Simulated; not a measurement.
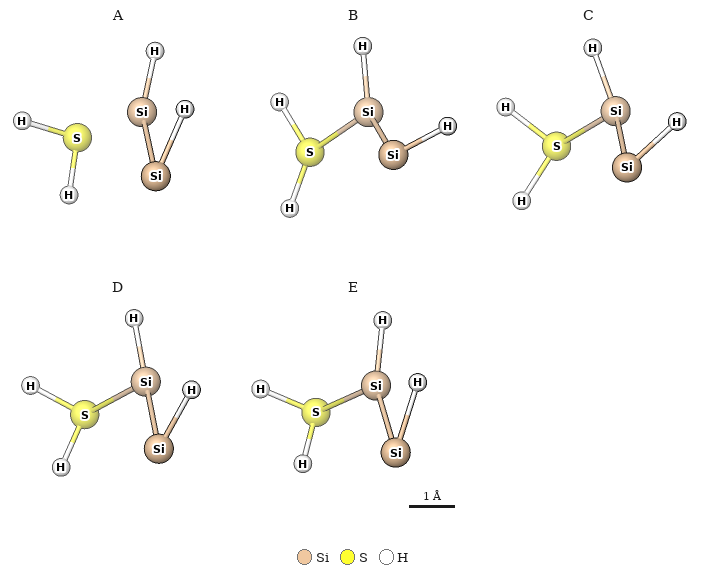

5 geometries from one relaxation of Si2H4S, in shuffled order. A ball-and-stick model, seen from a free direction.

It is one of the separated reactants of a reaction.

Method: RKS PBE-D4/def2-SVP. Set-up: force threshold 0.03 eV/Å; at most 250 steps.

Put them in the order of the run, from the start to the converged end.

Answer. B, C, D, E, A. They are steps 0, 2, 4, 6, 17, at +55.4 kcal/mol, +13.1 kcal/mol, +3.03 kcal/mol, +0.85 kcal/mol relative to the last. After 16 accepted moves (17 points after the start) the energy has fallen by 55.4 kcal/mol. The largest force component goes from 3.3 to 0.03 eV/Å. The line search rejected the trial step at point 10 of the run. The forces were under the threshold at step 11, but the run went on from there. The largest move after the best rigid fit is that of an H atom, 0.88 Å. By element the largest moves are H 0.88 Å, S 0.52 Å, Si 0.48 Å. Some distances before and after: H–Si 3.041 → 1.844 Å, S–Si 2.120 → 2.675 Å, H–Si 1.490 → 1.638 Å, Si–Si 2.185 → 2.146 Å. Among the angles between lasting bonds that change: Si–Si–H 110.3° → 56.4°, H–S–H 124.9° → 92.0°, Si–Si–H 120.4° → 148.7°. Groups turn about Si–Si by about 55°.

Run time: the run behind this (7 atoms in its input) needed 19 s (wall time) on 2 threads of Arm Neoverse V1. The command was `dft run in.yaml --threads 2 --pin off --events-out ev --progress --plain --max-ram 4352MiB`. The host was shared with other jobs. The program was a development build.
